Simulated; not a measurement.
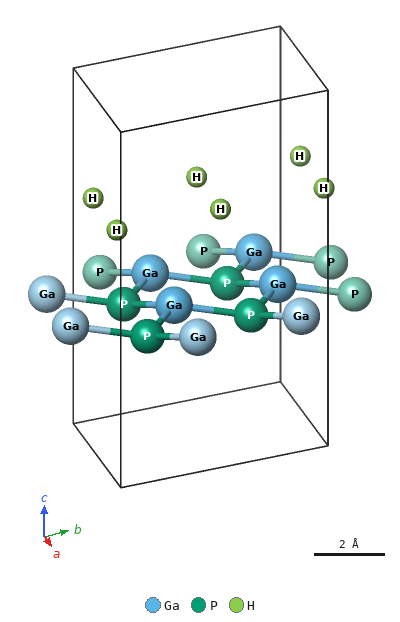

The input geometry (ball-and-stick view of the 2 × 2 repeat of the cell, with the vacuum cut short, seen slightly off an axis; neighbours outside the cell are drawn fainter).

Single-point calculation, with input and output: GaPH

GaPH (slab, 3 atoms in the cell), set up with DFT, gga, dispersion d3bj, plane waves, PAW, PAW set soft_1.

The input:
```yaml
crystal:
  lattice:
    - [3.881207887, 0.0, 0.0]
    - [-1.9406039435, 3.3612246275, 0.0]
    - [0.0, 0.0, 17.4968054408]
  atoms:
    - { symbol: Ga, position: [0.3333333333, 0.6666666667, 0.2512918976] }
    - { symbol: P, position: [0.6666666667, 0.3333333333, 0.228613161] }
    - { symbol: H, position: [0.8333333333, 1.0, 0.4284670974], spin: 1.0 }
basis:
  ecutwfc: 420
kpoints:
  mp_grid: { grid: [9, 9, 1] }
hamiltonian:
  xc: gga
  pseudopotentials: { kind: paw, paw: { folder: soft_1 } }
  dispersion: d3bj
scf:
  occupations: { method: gaussian, width: 0.05 }
  max_iter: 80
output:
  forces: true
  eigenvalues: true
magnetization:
  spin_polarized: true
efield:
  axis: 3
  dipole_correction: true
  ramp_width: 0.04
```

Run on 1 thread of Intel Xeon @ 2.50GHz (Skylake/Cascade Lake), 32 GiB of memory available, shared host.

Launch command:
```bash
dft run input.yaml --threads 1 --pin off --max-ram 3072MiB --backend cpu --events-out ev --progress --plain --runs-dir out
```

Log:
```
Error: YAML parse error: error: line 15 column 7: hamiltonian.xc: unknown variant `gga`, expected one of `lda`, `lda-pw`, `pw92`, `pbe`, `pbesol`, `rpbe`, `revpbe`, `blyp`, `pbe0`, `revpbe0`, `b3lyp`, `b3lyp5`, `hse06`, `wpbeh`, `hiss`, `lc_wpbe`, `cam_b3lyp`, `hf`, `r2scan`, `r2scanh`, `r2scan0`, `r2scan50`
  --> <input>:15:7
   |
13 |   mp_grid: { grid: [9, 9, 1] }
14 | hamiltonian:
15 |   xc: gga
   |       ^ hamiltonian.xc: unknown variant `gga`, expected one of `lda`, `lda-pw`, `pw92`, `pbe`, `pbesol`, `rpbe`, `revpbe`, `blyp`, `pbe0`, `revpbe0`, `b3lyp`, `b3lyp5`, `hse06`, `wpbeh`, `hiss`, `lc_wpbe`, `cam_b3lyp`, `hf`, `r2scan`, `r2scanh`, `r2scan0`, `r2scan50`
16 |   pseudopotentials: { kind: paw, paw: { folder: soft_1 } }
17 |   dispersion: d3bj
   |
```

Outcome:

| quantity | value |
| --- | --- |
| outcome | refused by the program |

Diagnosis:

The input was spoiled on purpose: an unknown functional (`hamiltonian.xc`). The program refused the input: “YAML parse error: error: line 15 column 7: hamiltonian.xc: unknown variant `gga`, expected one of `lda`, `lda-pw`, `pw92`, `pbe`, `pbesol`, `rpbe`, `revpbe`, `blyp`, `pbe0`, `revpbe0`, `b3lyp`, `b3lyp5`, `hse06`, `wpbeh`, `hiss`, `lc_wpbe`, `cam_b3lyp`, `hf`, `r2scan`, `r2scanh`, `r2scan0`, `r2scan50` --> …”

The run behind this (3 atoms in its input) lasted 0.03 s of wall time on one thread of Intel Xeon Platinum 8259CL (Skylake/Cascade Lake). The machine was shared with other jobs. The program was a development build.
